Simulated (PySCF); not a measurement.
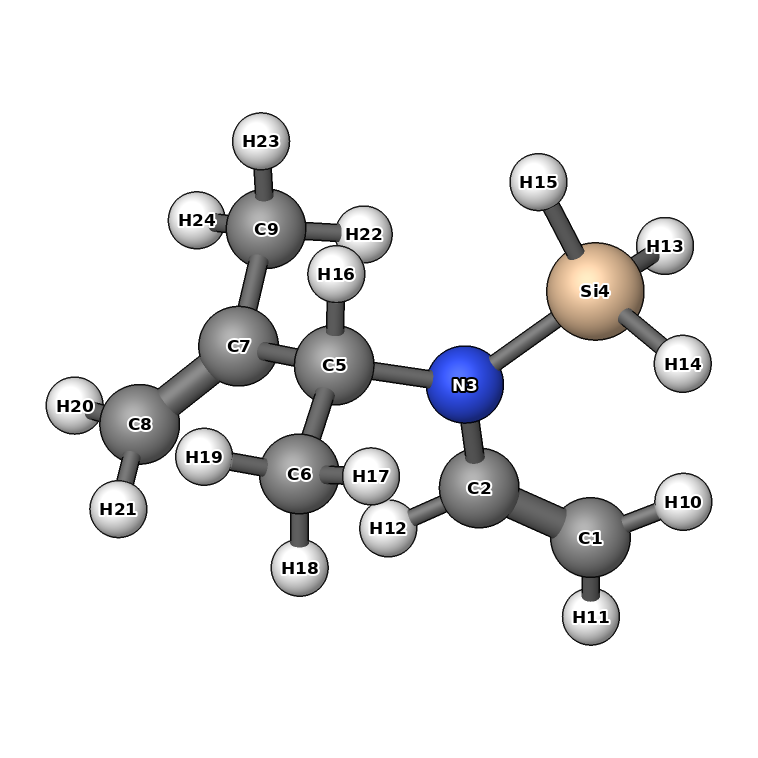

The thickness of each stick grows with its Mayer bond order. The geometry was computed by an optimisation with GFN2-xTB. No frequency run is at hand to confirm it as a minimum. Level of theory: PBE0/pcSseg-1 (PySCF 2.14.0).

List the Mayer bond orders of C1–C2, C2–N3, N3–Si4, N3–C5, C5–C6, C5–C7, C7–C8, C7–C9 (bonds between heavy atoms, one of each equivalent set).

| bond | Mayer order | length (Å) |
| --- | --- | --- |
| C1–C2 | 1.92 | 1.327 |
| C2–N3 | 1.02 | 1.380 |
| N3–Si4 | 0.90 | 1.731 |
| N3–C5 | 0.94 | 1.460 |
| C5–C6 | 1.06 | 1.529 |
| C5–C7 | 0.97 | 1.515 |
| C7–C8 | 1.99 | 1.323 |
| C7–C9 | 1.05 | 1.499 |

The geometry is semi-empirical. Around Si such bond lengths and angles can be off by a tenth of an ångström or more and by several degrees, and values that hang on the shape move with them.

Cost: the PBE0/pcSseg-1 NMR shielding run behind this (24 atoms in its input) took 97 s (wall time) on one thread of Arm Neoverse V1, with a peak memory of 1.1 GiB. The host was shared with other jobs, which can slow a run.
